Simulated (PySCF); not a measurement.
**C3H10FNSi: density, localisation and related maps**

Input file:

```
{"job": {"kind": "nmr", "xc": "PBE0", "basis": "pcSseg-1"}, "charge": 0, "multiplicity": 1}
N     -2.551688    -0.405700     0.546833
C     -1.104705    -0.518724     0.523256
C     -0.441345    -0.036538    -0.772589
C      1.073886    -0.225911    -0.761285
Si     1.996812     0.778393     0.558251
F      3.553885     0.750150     0.132289
H     -2.958217    -0.954197    -0.204414
H     -2.830144     0.560037     0.405062
H     -0.715480     0.057956     1.366903
H     -0.855430    -1.570205     0.691294
H     -0.872833    -0.590724    -1.613494
H     -0.677444     1.021212    -0.921486
H      1.293289    -1.289326    -0.638613
H      1.465041     0.053205    -1.743541
H      1.637393     2.190061     0.531078
H      1.979382     0.189254     1.889046
```

Run with:

```sh
OMP_NUM_THREADS=1 python probes_run.py task.json out
```

Geometry: GFN2-xTB.

These are results of PBE0/pcSseg-1, SCF density, gas phase, non-relativistic (PySCF 2.14.0), not measurements.

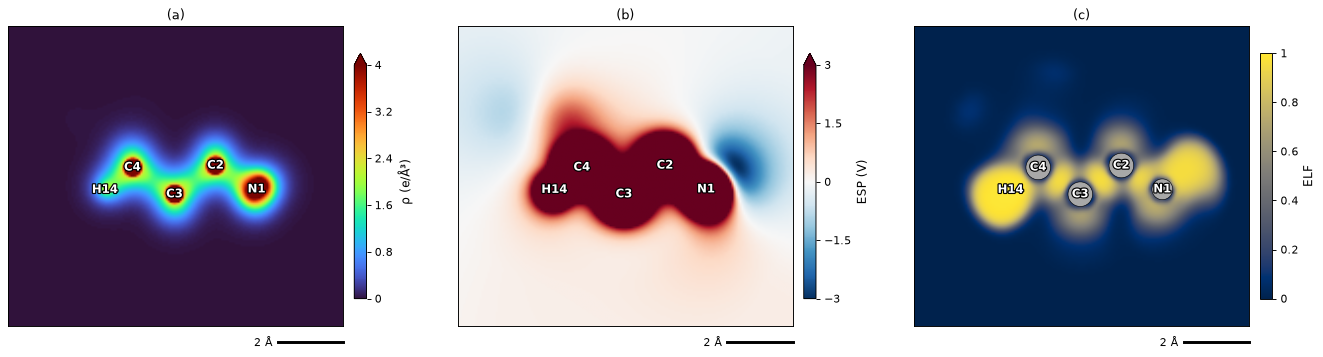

Figure 1. (a) total electron density; (b) molecular electrostatic potential; (c) ELF on the plane of atoms C2, C3 and C4. Grey discs cover the atomic cores in the ELF map.

What does the map show?

Answer.
- The section cuts through N, C and H sites.
- C–N (1.45 Å): the density is about 1.9 e/Å³ at the midpoint; the ELF peaks at about 0.95 between the atoms: a covalent bond.
- C–C (1.53 Å): the density is about 1.6 e/Å³ at the midpoint; the ELF peaks at about 0.95 between the atoms; localised, covalent bonding.
- C–H (1.09 Å): ρ is about 1.9 e/Å³ halfway; the ELF climbs to about 1 towards the hydrogen, as it does in any bond to H (an ordinary covalent bond to hydrogen).
- The ELF also peaks beside N1, away from the bonds: lone-pair regions.
- In this plane, outside the dense part of the molecule, the potential is most negative (−3.0 V) near N1.

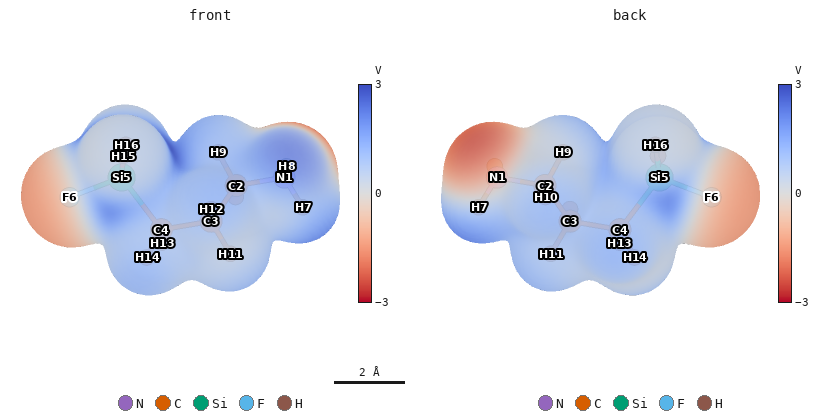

Figure 2. The electrostatic potential painted on the density surface at 0.004 e/bohr³, seen from the front and from behind; red is negative and blue positive.

Where is the surface potential most negative and most positive?

Answer. The most negative region (about −2.1 V) lies over N1, the most positive (about +2.4 V) over Si5. N1 is a likely acceptor of a hydrogen bond.

Timing: the PBE0/pcSseg-1 NMR shielding run behind this (16 atoms in its input) took 26 s on one thread of Arm Neoverse V1, with a peak memory of 0.73 GiB. The host was shared with other jobs.
